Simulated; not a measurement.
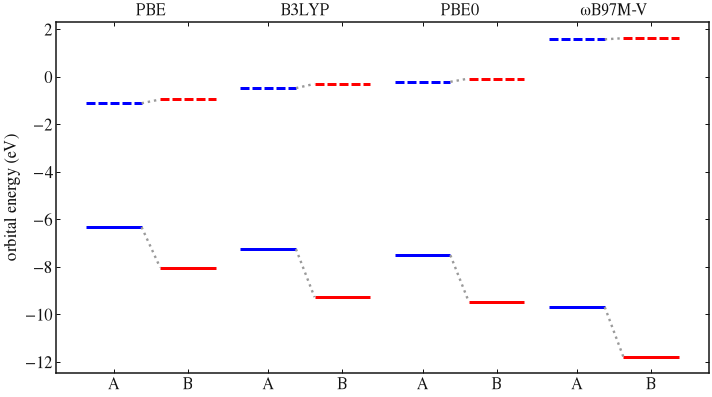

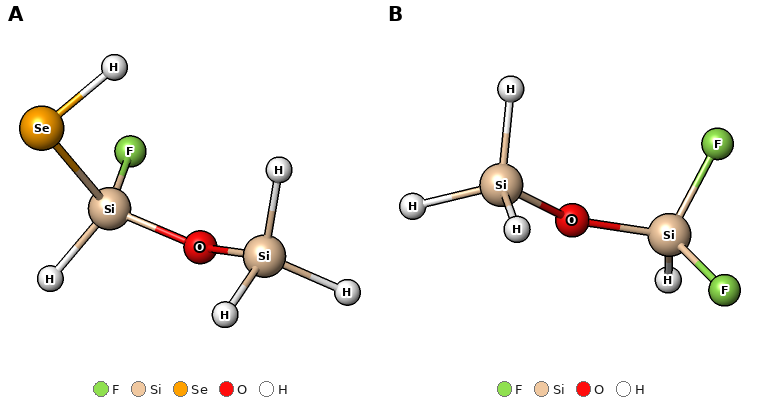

One change: A, Si₂H₅SeOF (SMILES F[Si@H]([SeH])O[SiH3]), becomes B, Si₂H₄OF₂ (SMILES F[SiH](F)O[SiH3]). SeH on Si is replaced by F. HOMO (solid) and LUMO (dashed) computed in def2-TZVPP at PBE0-D4/def2-TZVP geometries, both minima by their frequencies, gas phase. Empty levels above zero depend strongly on the basis.

**What does the change do to HOMO and LUMO?**

PBE: the HOMO falls by 1.70 eV, the LUMO rises by 0.16 eV, and the separation goes from 5.21 to 7.07 eV. B3LYP: the HOMO falls by 2.02 eV, the LUMO rises by 0.18 eV, and the separation goes from 6.78 to 8.98 eV. PBE0: the HOMO falls by 1.97 eV, the LUMO rises by 0.14 eV, and the separation goes from 7.30 to 9.41 eV. ωB97M-V: the HOMO falls by 2.09 eV, the LUMO rises by 0.05 eV, and the separation goes from 11.27 to 13.41 eV.

**Do the functionals agree on the effect?**

They agree on the direction for both levels; the HOMO shift lies between −2.09 and −1.70 eV and the LUMO shift between 0.05 and 0.18 eV, while the separations themselves differ by up to 6.3 eV between functionals.

Caveats: one conformer of each flexible molecule.
